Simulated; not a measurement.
**Single-point calculation of SrCl$_{2}$**

- system: SrCl$_{2}$ (Fm-3m, 3 atoms in the cell)
- method: DFT, PBE, all-electron LAPW, spin-orbit coupling

Figures and captions count atoms from 1; the log counts them from 0 in places.

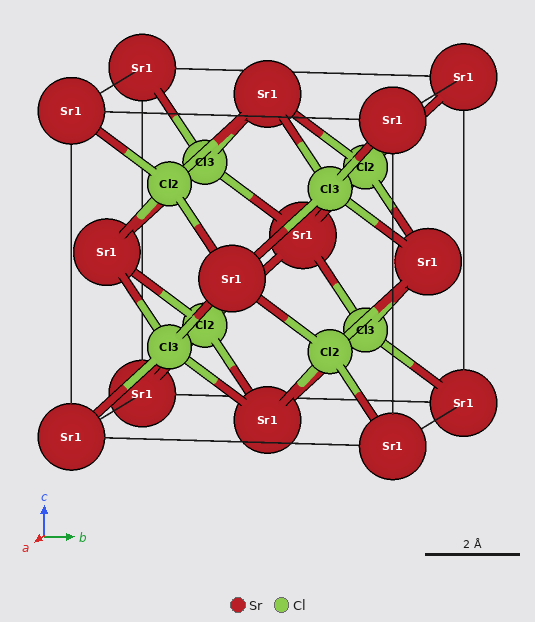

**Figure 1.** The structure as given in the input (ball-and-stick view of the cell 4 times as large as that of the calculation, set on its symmetry axes, seen slightly off an axis; atoms are numbered from 1 in the order of the input).

## Key numbers

- outcome: converged
- space group (tolerance 0.01 Å): Fm-3m (225)
- electrons in bands (core shells apart): 56
- free energy: −111651.0571 eV
- Fermi energy: 6.385 eV
- gap on the k-point mesh: 5.23 eV
- net moment of the cell: 0.00 μB
- integrated absolute moment: 0.00 μB
- pressure: 0.25 GPa
- largest force (length of the vector): under 0.001 eV/Å
- hardware: 1 thread of Intel Xeon (Granite Rapids), 16 GiB of memory available, shared host
- wall time: 46 s
- peak memory: 0.5 GiB

## Remarks

Settings chosen away from the usual ones: scf.mixing.algorithm = "msr1", scf.mixing.beta = 0.7, scf.mixing.ndim = 2, kpoints.mp_grid.grid = [2, 2, 2]. These settings are looser than, or depart from, a standard set-up, so the numbers are not reference values for this system.

## The input
```yaml
crystal:
  lattice:
    - [0.0, 3.519213834, 3.519213834]
    - [3.519213834, 0.0, 3.519213834]
    - [3.519213834, 3.519213834, 0.0]
  atoms:
    - { symbol: Sr, position: [0.0, 0.0, 0.0] }
    - { symbol: Cl, position: [0.25, 0.25, 0.25] }
    - { symbol: Cl, position: [0.75, 0.75, 0.75] }
kpoints:
  mp_grid: { grid: [2, 2, 2] }
  band_path:
    path:
      - [0.0, 0.0, 0.0]
      - [0.5, 0.0, 0.5]
      - [0.625, 0.25, 0.625]
      - [0.375, 0.375, 0.75]
      - [0.0, 0.0, 0.0]
      - [0.5, 0.5, 0.5]
      - [0.5, 0.25, 0.75]
      - [0.5, 0.0, 0.5]
    npoints: 8
scf:
  occupations: { method: fermi_dirac, width: 0.02 }
  mixing: { algorithm: msr1, beta: 0.7, ndim: 2 }
hamiltonian:
  xc: pbe
  pseudopotentials: { kind: all_electron, lapw: { basis_error: 0.0005 } }
output:
  forces: true
  stress: true
  eigenvalues: true
magnetization:
  noncollinear: true
  spin_orbit: true
```

Launch command:
```bash
dft run input.yaml --threads 1 --pin off --max-ram 3072MiB --backend cpu --events-out ev --progress --plain --runs-dir out
```

## Output
```
LAPW: plane waves up to 6.596 Å⁻¹, error target 5.0e-4 eV per atom; Dirac's equation on spinors; Cl in spheres of 1.480 Å, 15 of its electrons in bands; Sr in spheres of 1.568 Å, 26 of its electrons in bands (how accurate: hamiltonian.pseudopotentials.lapw.basis_error, Limitations)
Engine: dft, x86_64-unknown-linux-gnu
Pseudopotentials: kind: all_electron
Pseudopotential: Sr, LAPW, valence charge 26, lapw/all_electron/dirac/gaussian/Sr, Dirac's equation, gaussian nucleus
Pseudopotential: Cl, LAPW, valence charge 15, lapw/all_electron/dirac/gaussian/Cl, Dirac's equation, gaussian nucleus
Functional definition: PBE
  parameter kappa = 0.804
  parameter beta = 0.06672455060314922
  exchange = pbe_x(kappa = kappa, mu = beta*pi^2/3)
  correlation = pbe_c(beta = beta)
non-collinear run that drives no moment, with spin-orbit: no starting moment large enough to seed its density (crystal.atoms[].spin), no starting occupations that ask for one, no magnetisation constraint and no magnetic field, so the semilocal B_xc is pinned to zero
Crystal: 3 atoms, lattice volume = 87.170 Å³
Basis set: ecut = 165.7420658960446 eV, 411 PW (Γ), exchange–correlation at level 2
Bands: 68, of which v1, the nominal top of the filled ones, is band 56 counted from 1 (55 counted from 0)
Symmetry: 48 space group operations + 48 with time reversal
Magnetic group: BNS 225.117 (UNI 1619), of the structure as read, at distance tolerance 4.4e-5 Å
k-points: 3 of 8
Non-local potential: Sr, projectors of the file, none
Non-local potential: Cl, projectors of the file, none
Initial density: superposition of atomic densities (chi_scale 0.1, normalization cell, long waves kept (reshape's long-wave potential 0.00 eV rms))
Initial wavefunctions: plane waves of lowest kinetic energy (no species holds an atomic orbital)
Functional: x = pbe(κ = 0.804, μ = 0.2195149727645171), c = pbe(β = 0.06672455060314922)
iter 1 solved again at ethr=1.15e-3 eV; its pass at ethr=1.00e-1 eV (dr2=6.46e-1 eV) is discarded
SCF iter   1: F=—  HF=-111651.340803 eV  |F-HF|=—  |Δ(HF+E_count)|=         —  Δρ=1.93e-2  dr2=6.45e-1  dr2_m=0.00e0 (ungated)  ethr=1.15e-3  |M|=0.00e0 ∫|m|=0.00e0 μB  β_m=0.70  ⟨swp⟩=2.0  Hψ=1222  notcnv=0
preconditioner: auto → Resta (q_TF=auto, 2.534 Å⁻¹)  ε∞=2.6  [insulator: Δε(μ)=5.697 eV  Ē_g=14.910 eV  σ=0.020 eV  W_gap=1.00  n_scr=26 (ndim 2)  ℏωp=18.7 eV  f_vac=0.134  D(μ)=0.00/eV (n_scr^D=0)  ε∞_Penn≈2.6]
spin=Noncollinear: Resta preconditioning applied to the charge; magnetization (m_x, m_y, m_z) channels mix plain (no charge-response kernel on spin).
iter 2 solved again at ethr=9.79e-5 eV; its pass at ethr=1.15e-3 eV (dr2=5.48e-2 eV) is discarded
SCF iter   2: F=—  HF=-111651.022207 eV  |F-HF|=—  |Δ(HF+E_count)|=   3.19e-1  Δρ=5.39e-3  dr2=5.48e-2  dr2_m=0.00e0 (ungated)  ethr=9.79e-5  |M|=0.00e0 ∫|m|=0.00e0 μB  β_m=0.66  ⟨swp⟩=2.0  Hψ=1100  notcnv=0
SCF iter   3: F=—  HF=-111651.034911 eV  |F-HF|=—  |Δ(HF+E_count)|=   1.27e-2  Δρ=4.87e-3  dr2=4.94e-2  dr2_m=0.00e0 (ungated)  ethr=9.79e-5  |M|=0.00e0 ∫|m|=0.00e0 μB  β_m=0.83  ⟨swp⟩=3.0  Hψ=676  notcnv=0
SCF iter   4: F=—  HF=-111651.046771 eV  |F-HF|=—  |Δ(HF+E_count)|=         —  Δρ=1.87e-3  dr2=7.90e-3  dr2_m=0.00e0 (ungated)  ethr=8.82e-5  |M|=0.00e0 ∫|m|=0.00e0 μB  β_m=0.91  ⟨swp⟩=3.0  Hψ=620  notcnv=0
the basis was enlarged: its passes take 4.1 MiB over the memory plan, 1 of 1 planned eigensolver slots
SCF iter   5: F=—  HF=-111651.057149 eV  |F-HF|=—  |Δ(HF+E_count)|=   1.04e-2  Δρ=1.17e-3  dr2=3.02e-3  dr2_m=0.00e0 (ungated)  ethr=1.41e-5  |M|=0.00e0 ∫|m|=0.00e0 μB  β_m=0.80  ⟨swp⟩=3.0  Hψ=678  notcnv=0
SCF iter   6: F=—  HF=-111651.056034 eV  |F-HF|=—  |Δ(HF+E_count)|=   1.11e-3  Δρ=4.77e-4  dr2=5.23e-4  dr2_m=0.00e0 (ungated)  ethr=5.39e-6  |M|=0.00e0 ∫|m|=0.00e0 μB  β_m=0.79  ⟨swp⟩=2.0  Hψ=644  notcnv=0
SCF iter   7: F=—  HF=-111651.056699 eV  |F-HF|=—  |Δ(HF+E_count)|=   6.64e-4  Δρ=2.77e-4  dr2=1.92e-4  dr2_m=0.00e0 (ungated)  ethr=9.34e-7  |M|=0.00e0 ∫|m|=0.00e0 μB  β_m=0.89  ⟨swp⟩=2.7  Hψ=640  notcnv=0
SCF iter   8: F=—  HF=-111651.057047 eV  |F-HF|=—  |Δ(HF+E_count)|=   3.48e-4  Δρ=1.11e-4  dr2=2.66e-5  dr2_m=0.00e0 (ungated)  ethr=3.43e-7  |M|=0.00e0 ∫|m|=0.00e0 μB  β_m=0.72  ⟨swp⟩=2.7  Hψ=642  notcnv=0
SCF iter   9: F=—  HF=-111651.057104 eV  |F-HF|=—  |Δ(HF+E_count)|=   5.74e-5  Δρ=5.86e-5  dr2=6.80e-6  dr2_m=0.00e0 (ungated)  ethr=4.74e-8  |M|=0.00e0 ∫|m|=0.00e0 μB  β_m=0.60  ⟨swp⟩=3.0  Hψ=648  notcnv=0
SCF iter  10: F=—  HF=-111651.057092 eV  |F-HF|=—  |Δ(HF+E_count)|=   1.26e-5  Δρ=3.34e-5  dr2=3.01e-6  dr2_m=0.00e0 (ungated)  ethr=1.21e-8  |M|=0.00e0 ∫|m|=0.00e0 μB  β_m=0.80  ⟨swp⟩=2.0  Hψ=612  notcnv=0
SCF iter  11: F=—  HF=-111651.057096 eV  |F-HF|=—  |Δ(HF+E_count)|=   4.18e-6  Δρ=1.80e-5  dr2=8.83e-7  dr2_m=0.00e0 (ungated)  ethr=5.38e-9  |M|=0.00e0 ∫|m|=0.00e0 μB  β_m=0.90  ⟨swp⟩=2.7  Hψ=616  notcnv=0
SCF iter  12: F=-111651.057098 eV  HF=-111651.057098 eV  |F-HF|=4.98e-8  |Δ(HF+E_count)|=   1.99e-6  Δρ=3.12e-6  dr2=1.90e-8  dr2_m=0.00e0 (ungated)  ethr=1.58e-9  |M|=0.00e0 ∫|m|=0.00e0 μB  ⟨swp⟩=3.0  Hψ=636  notcnv=0
SCF 1 converged in 12 iterations: F = -111651.057098 eV  dr2 = 1.90e-8
```

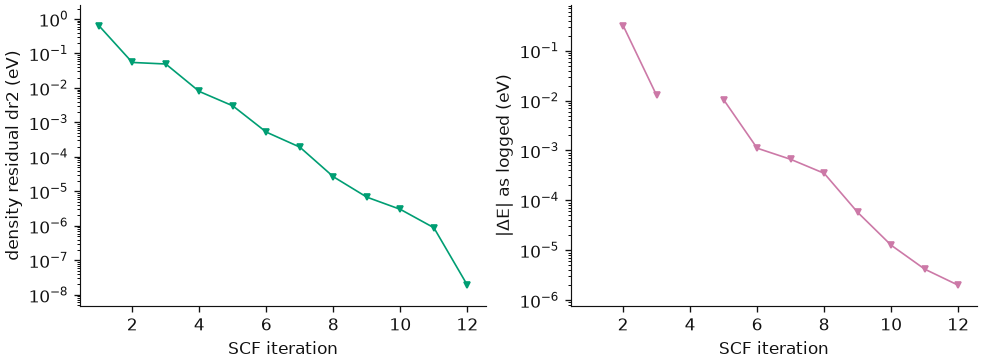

**Figure 2.** Convergence of the self-consistent field: density residual dr2 and size of the energy change against the SCF iteration. The residual falls at every step.

```
NSCF: frozen V_eff on 57 k-points
SCF converged after 12 iterations
Magnetization: |M| = 0.0000 μB,  M = (+0.0000, +0.0000, +0.0000) μB
Absolute magnetization: 0.0000 μB (∫|m|)
  site 0: m = (+0.0000, +0.0000, +0.0000) μB, |m| = 0.0000 μB  (R = 1.57 Å)
  site 1: m = (+0.0000, +0.0000, +0.0000) μB, |m| = 0.0000 μB  (R = 1.48 Å)
  site 2: m = (+0.0000, +0.0000, +0.0000) μB, |m| = 0.0000 μB  (R = 1.48 Å)
Free energy (F): -111651.057098 eV
Harris-Foulkes:  -111651.057098 eV  (|F-HF|=4.98e-8)
Internal energy: -111651.057098 eV  (E = F + TS)
E sigma→0 (E₀):  -111651.057098 eV
Fermi energy:    6.385266 eV
--- Per-component energies (eV) ---
  E_band       = -5866.651402
  E_kinetic    = 114381.850304
  E_xc         = -4400.607122
  E_electrostatic = -221632.300280  (all electrons and nuclei)
  E_smearing   = -0.000000  (= −TS)
  E_closure    = 0.000000  (closes the sum)
  E_atoms      = -111638.348992  (free atoms, spherical and without spin; not in F)
  Σ components = -111651.057098   (vs F -111651.057098, Δ=0.00e0)
  Basis errors (estimates in eV, not in F): energy 2.1e-4 per atom: plane waves 1.9e-4 (1.0e-4 summed), levels above the bands 1.0e-129, relativity 2.0e-8, radial functions 2.0e-5, core shells 2.7e-7; eigenvalues (radial functions only) 1.8e-6; not estimated: angular momenta, meshes, grids; target (lapw.basis_error) 5.0e-4; muffin-tin radii Cl 1.480 Å, Sr 1.568 Å
--- Forces (eV/Å), atoms counted from 1 ---
  atom   1  Sr     0.00000000     0.00000000     0.00000000
  atom   2  Cl     0.00000000     0.00000000     0.00000000
  atom   3  Cl     0.00000000     0.00000000    -0.00000000
  max |Σ_I F_I| component: 4.63e-18 eV/Å
--- Stress (GPa, compression-positive) ---
        0.249382      -0.000000       0.000000
       -0.000000       0.249382       0.000000
        0.000000       0.000000       0.249382
  P = ⅓ Tr σ = 0.2494 GPa (2.494 kbar)
--- Band table (eV) ---
  k-point 0: bands = ["-251.4070", "-251.4070", "-240.9199", "-240.9199", "-240.9199", "-240.9199", "-240.0014", "-240.0014", "-240.0014", "-240.0014", "-180.0463", "-180.0463", "-180.0463", "-180.0463", "-178.3503", "-178.3503", "-178.3503", "-178.3503", "-178.3503", "-178.3503", "-178.3503", "-178.3503", "-117.2885", "-117.2885", "-117.2885", "-117.2885", "-115.4589", "-115.4589", "-115.4589", "-115.4589", "-115.4575", "-115.4575", "-29.1706", "-29.1706", "-11.9429", "-11.9429", "-10.7945", "-10.7945", "-10.7945", "-10.7945", "-9.4603", "-9.4603", "-8.6636", "-8.6636", "1.6638", "1.6638", "1.7576", "1.7576", "1.7576", "1.7576", "3.3377", "3.3377", "3.4805", "3.4805", "3.4805", "3.4805", "8.9895", "8.9895", "9.8531", "9.8531", "9.8531", "9.8531", "12.5768", "12.5768", "12.7244", "12.7244", "12.7244", "12.7244"]
  k-point 1: bands = ["-251.4070", "-251.4070", "-240.9199", "-240.9199", "-240.9199", "-240.9199", "-240.0014", "-240.0014", "-240.0014", "-240.0014", "-180.0463", "-180.0463", "-180.0463", "-180.0463", "-178.3503", "-178.3503", "-178.3503", "-178.3503", "-178.3503", "-178.3503", "-178.3503", "-178.3503", "-117.2885", "-117.2885", "-117.2885", "-117.2885", "-115.4589", "-115.4589", "-115.4589", "-115.4589", "-115.4575", "-115.4575", "-29.1679", "-29.1679", "-12.0135", "-12.0135", "-10.9907", "-10.9907", "-10.8078", "-10.8078", "-9.0841", "-9.0841", "-8.7432", "-8.7432", "2.2132", "2.2132", "2.3019", "2.3019", "2.3347", "2.3347", "2.4823", "2.4823", "2.7041", "2.7041", "2.7962", "2.7962", "10.4308", "10.4308", "10.4525", "10.4525", "11.1752", "11.1752", "11.5562", "11.5562", "12.2382", "12.2382", "12.2635", "12.2635"]
  k-point 2: bands = ["-251.4070", "-251.4070", "-240.9199", "-240.9199", "-240.9199", "-240.9199", "-240.0014", "-240.0014", "-240.0014", "-240.0014", "-180.0463", "-180.0463", "-180.0463", "-180.0463", "-178.3503", "-178.3503", "-178.3503", "-178.3503", "-178.3503", "-178.3503", "-178.3503", "-178.3503", "-117.2885", "-117.2885", "-117.2885", "-117.2885", "-115.4589", "-115.4589", "-115.4589", "-115.4589", "-115.4575", "-115.4575", "-29.1670", "-29.1670", "-12.0369", "-12.0369", "-11.0390", "-11.0390", "-10.8264", "-10.8264", "-8.9448", "-8.9448", "-8.7645", "-8.7645", "1.1082", "1.1082", "1.9272", "1.9272", "1.9611", "1.9611", "3.3388", "3.3388", "3.4212", "3.4212", "3.7591", "3.7591", "9.2631", "9.2631", "10.7199", "10.7199", "11.3017", "11.3017", "11.6570", "11.6570", "11.6955", "11.6955", "12.2683", "12.2683"]
```
